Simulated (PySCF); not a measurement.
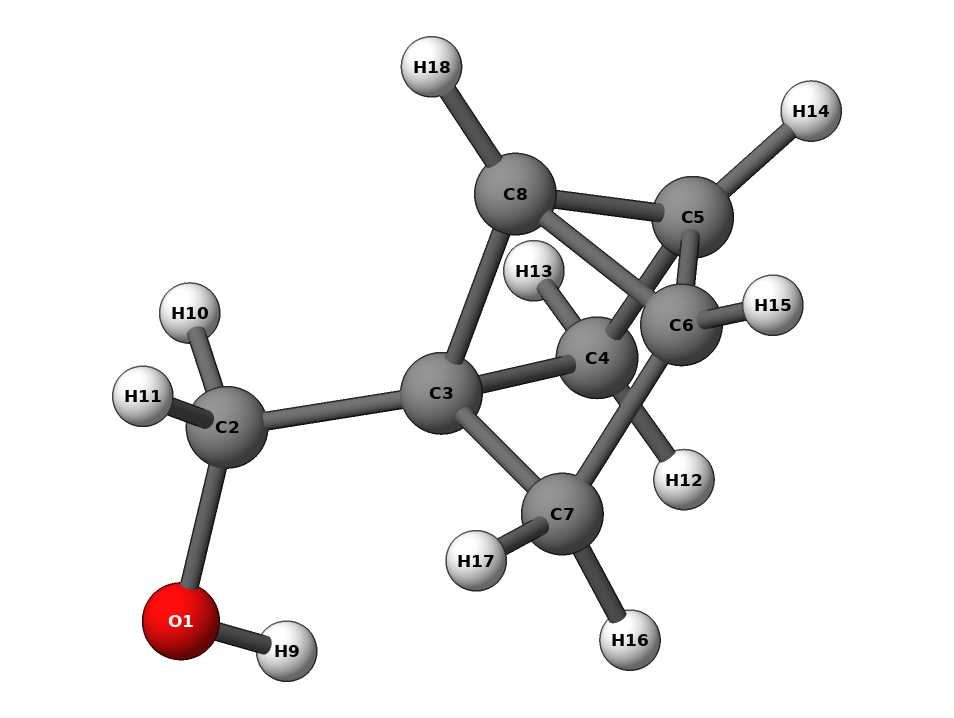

The questions are on isotropic NMR shieldings of the H atoms. Geometry: a frame of a GFN2-xTB molecular-dynamics simulation, not a minimum. Level of theory: GIAO PBE0/pcSseg-1 NMR shielding, non-relativistic, gas phase (PySCF 2.14.0).

**Which H atom is the most shielded (lowest chemical shift)?**

H9 (31.23 ppm).

**Which H atom is the least shielded (highest chemical shift)?**

H10 (27.28 ppm).

**How wide is the range of H shifts?**

3.95 ppm.

List the isotropic NMR shieldings of the H atoms.

```csv
atom,σ (ppm)
H9,31.23
H10,27.28
H11,28.03
H12,30.44
H13,29.71
H14,29.03
H15,29.23
H16,29.63
H17,28.82
H18,28.36
```

The PBE0/pcSseg-1 NMR shielding run behind this (18 atoms in its input) took 73 s (wall time) on one thread (processor not recorded).
